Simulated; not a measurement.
# Na interstitial in GaAs: how the atoms around it move

A Na interstitial in GaAs, a crystal with space group F4̄3m: charge state +1, in a supercell of 55 atoms. The atoms were relaxed with r²SCAN.

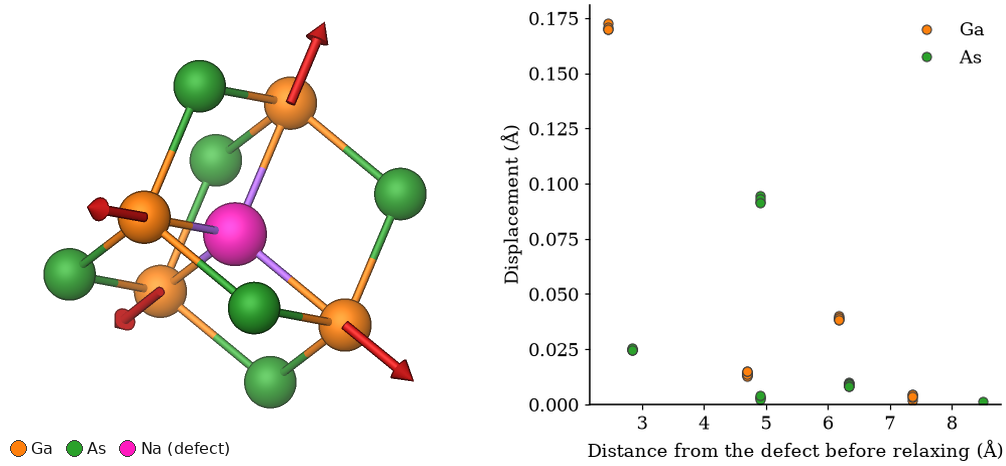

Left: the surroundings of the defect before relaxing, with arrows 9 times as long as the displacements. Right: how far each other atom moves.

The nearest neighbours of the Na atom are four Ga. Their distance from it grows from 2.45 to 2.62 Å on average. The largest displacement of another atom is 0.17 Å; beyond 6.0 Å, half the shortest distance between a defect and its periodic image, no atom moves by more than 0.04 Å.

Measured cost: 24 min on 4 threads of Arm Neoverse V1, shared host (relaxation of atoms, r2SCAN, NaGa27As27, 55 atoms, charge +1, k-mesh 2×2×2, cutoff 500 eV).
